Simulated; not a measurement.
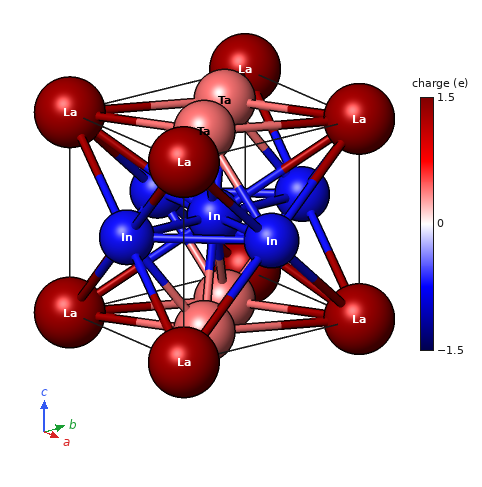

A ball-and-stick rendering, viewed slightly off an axis. The simulation cell is outlined; an atom on or near a face, edge or corner is repeated at each equivalent position. The atoms of this LaTa2In3 cell are coloured by their Bader charge.

The calculation used DFT, PAW plane waves, r2SCAN, with a cutoff energy of 500 eV, Brillouin-zone sampling on a 6×6×6 mesh, Methfessel-Paxton smearing of 0.11 eV, no spin polarisation.

Question: Which way does the charge move?

Answer: Most positive: La; most negative: In. Charges: about La +1.3 e; Ta +0.4 e; In -0.7 e.

Its origin is a generated cell, made by putting these elements into a known structure type (the compound may or may not exist in this form). The atoms were relaxed in a fixed cell with DFT, PAW plane waves, r2SCAN.

At this level of theory the cell isn't at rest (compressed, at 6 GPa), so its distances can differ from those at equilibrium, the more so the softer the solid.

Time and hardware: the run behind this (6 atoms in its input) took 81 s of wall time on 2 threads of Arm Neoverse N1, with a peak memory of 0.9 GiB. The host was shared with other jobs. The program was a development build.
